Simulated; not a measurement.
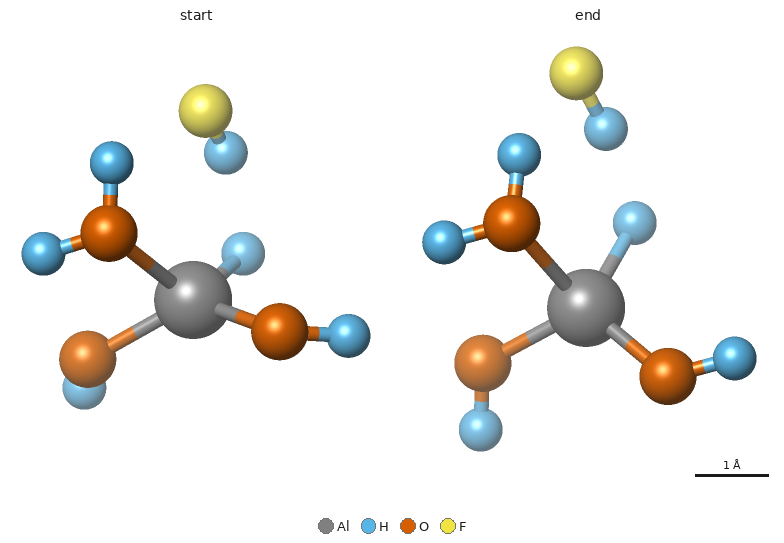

The structure of AlH$_{6}$O$_{3}$F (started from a transition state, displaced along its imaginary mode) before (left) and after (right) a relaxation, at one scale.

The picture is a ball-and-stick view, seen at a tilt.

Method: RKS PBE0-D4/def2-TZVP.

Input file:
```yaml
crystal:
  periodic: [false, false, false]
  atoms:
    - {symbol: Al, position_ang: [-0.565707, -0.102945, -0.133280]}
    - {symbol: H, position_ang: [-0.167837, -1.401328, -0.986133]}
    - {symbol: O, position_ang: [-0.805496, 1.218222, -1.212686]}
    - {symbol: O, position_ang: [-1.426500, -0.549058, 1.272319]}
    - {symbol: H, position_ang: [1.533781, 0.803612, 1.010766]}
    - {symbol: O, position_ang: [0.647282, 1.134431, 0.839465]}
    - {symbol: H, position_ang: [1.194046, -1.435667, -0.397080]}
    - {symbol: F, position_ang: [1.807928, -1.148256, 0.127962]}
    - {symbol: H, position_ang: [-1.124007, 1.030656, -2.116979]}
    - {symbol: H, position_ang: [-1.799448, -1.462563, 1.327404]}
    - {symbol: H, position_ang: [0.706058, 1.912897, 0.268144]}
basis:
  gaussian: {orbitals: def2-TZVP}
hamiltonian: {xc: pbe0, dispersion: d4}
relax: {f_tol: 0.005, max_steps: 200}
```

Launched with:
```bash
dft run in.yaml --threads 8 --pin off --events-out ev --progress --plain --max-ram 19148MiB
```

Question: Describe what moved and what it gained.

Answer: After 17 accepted moves (21 points after the start) the energy has fallen by 17.2 kcal/mol. The largest force component goes from 5.1 to 0.0018 eV/Å. The line search rejected the trial steps at points 6, 10, 13, 20 of the run, counted from 0. The atom that moves furthest after the best rigid fit is H9 (0.74 Å). Largest moves by element: H 0.74 Å, O 0.69 Å, F 0.59 Å, Al 0.11 Å. Some distances before and after: Al1–F8 2.607 → 3.219 Å, Al1–H7 2.223 → 2.536 Å, H7–F8 0.857 → 0.967 Å, Al1–O6 1.987 → 1.937 Å. Among the angles between lasting bonds that change: H2–Al1–O6 127.8° → 97.9°, O4–Al1–O6 93.9° → 111.6°, O3–Al1–O4 130.2° → 118.5°. Among other motions, groups turn about Al1–O3 by about 70°, Al1–O4 by about 40°.

Run time: the PBE0-D4/def2-TZVP run behind this (11 atoms in its input) took 29 s (wall time) on 8 threads of Arm Neoverse V2. The host was shared with other jobs. The program was a development build.
